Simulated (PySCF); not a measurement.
**H₄N₂Si: density, localisation and related maps**

Input file:

```
# N[Si]N
from pyscf import gto, dft

molecule = gto.Mole()
molecule.atom = 'start.xyz'
molecule.max_memory = 3720
molecule.verbose = 3
molecule.basis = 'def2-tzvpd'
molecule.charge = 0
molecule.build()

mf = dft.RKS(molecule, xc='pbe0')
mf = mf.density_fit(auxbasis='def2-universal-jkfit')
mf.conv_tol = 1e-09
mf.max_cycle = 100
mf.grids.level = 3
mf.kernel()
if not mf.converged:
    mf = mf.newton().run(mf.mo_coeff, mf.mo_occ)

energy = mf.e_tot
print('Final energy', energy)
grad = mf.nuc_grad_method().kernel()
mf.analyze()
```

Run with:

```sh
OMP_NUM_THREADS=2 python input.py
```

Geometry: PBE0-D4/def2-SVP.

Computed with Gaussian-basis quantum chemistry of an isolated molecule with PySCF, energy and nuclear gradient, functional PBE0 in PySCF.

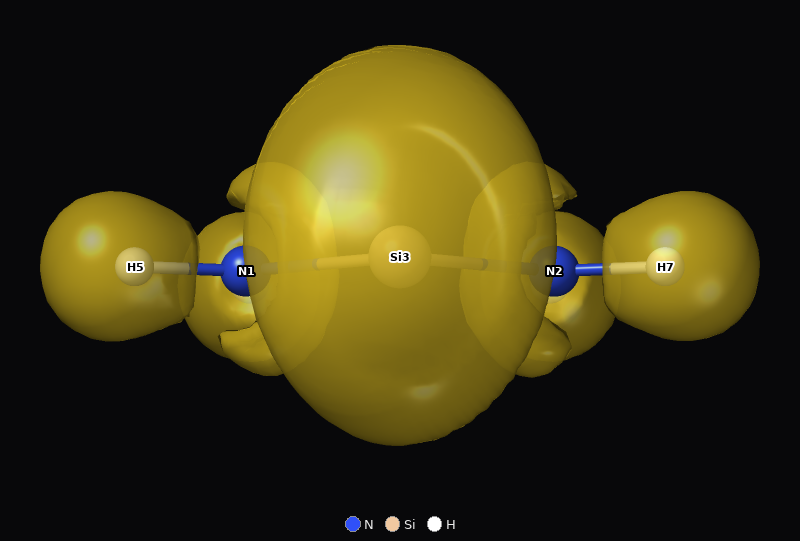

Figure 1. Isosurface of the ELF at 0.85 (yellow), seen from one side. Core shells and regions of very low density are left out.

**What do the ELF domains correspond to?**

The ELF exceeds this value in two regions between bonded N–Si atoms (shared pairs), four regions around hydrogen nuclei and one lobe on Si, pointing away from the bonds (lone pairs). Profiles from the grid: Si–N (1.73 Å): the ELF peaks at about 0.90 between the atoms: a shared but strongly polarised pair. N–H (1.01 Å): the ELF climbs to about 1 towards the hydrogen, as it does in any bond to H (a covalent bond by its length).

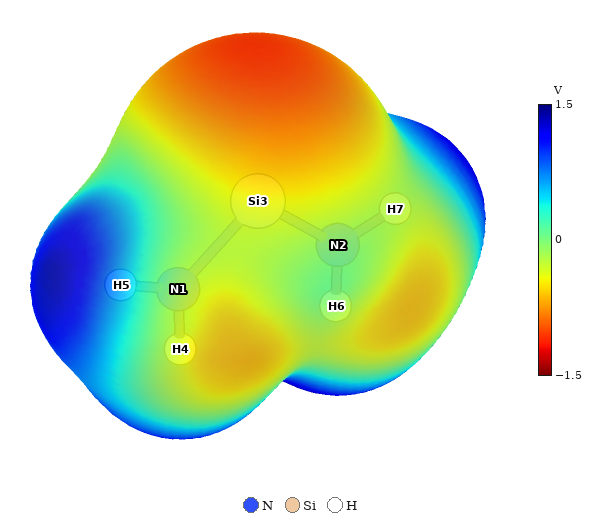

Figure 2. The molecular electrostatic potential painted on the density surface at 0.001 e/bohr³, seen at a tilt; the colour scale runs from red (negative) to blue (positive).

**Which sites attract a positive test charge, and which a negative one?**

A positive charge is drawn to the negative regions and a negative charge to the positive ones. The most negative region (about −1.1 V) lies over Si3, the most positive (about +1.4 V) over H4 and H6.

**What dipole moment does the calculation give?**

Its dipole moment is 2.15 D.

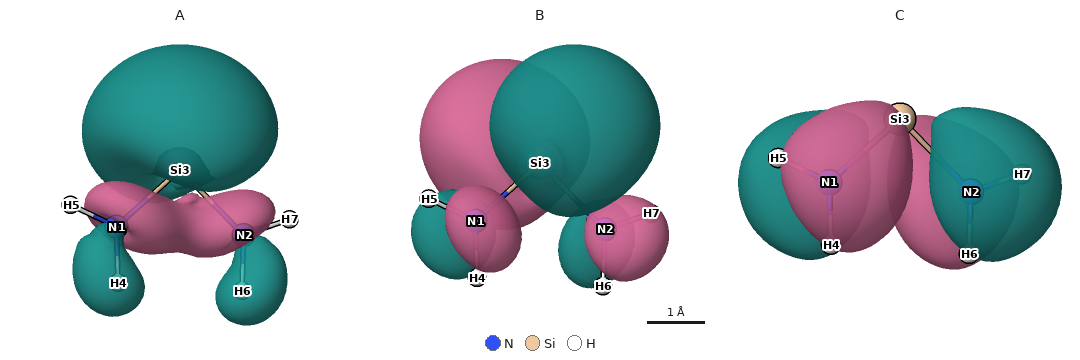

Figure 3. Three frontier orbitals at ±0.08 Å⁻³ᐟ² (teal and pink are the two phases), in no order.

**Which picture is the HOMO−1, the HOMO and the LUMO?**

C is the HOMO−1 (−7.36 eV). Its weight (Hirshfeld) is mainly on N1 (about 40 %) and N2 (about 40 %); it changes sign across the molecular plane (π type). A is the HOMO (−6.47 eV). Its weight (Hirshfeld) is mainly on Si3 (about 80 %), N1 (about 5 %) and N2 (about 5 %); it is symmetric in the molecular plane (an in-plane orbital: σ, lone-pair or in-plane π type). B is the LUMO (−0.46 eV). By Hirshfeld shares it lies mainly on Si3 (about 75 %), N1 (about 10 %) and N2 (about 10 %); it changes sign across the molecular plane (π type).

**What is the HOMO–LUMO gap?**

6.01 eV between the orbital energies.

Cost: the PySCF run behind this (7 atoms in its input) took 16 s of wall time on 2 threads of Intel Xeon Platinum 8175M (Skylake/Cascade Lake). The host was shared, so the time is rough.
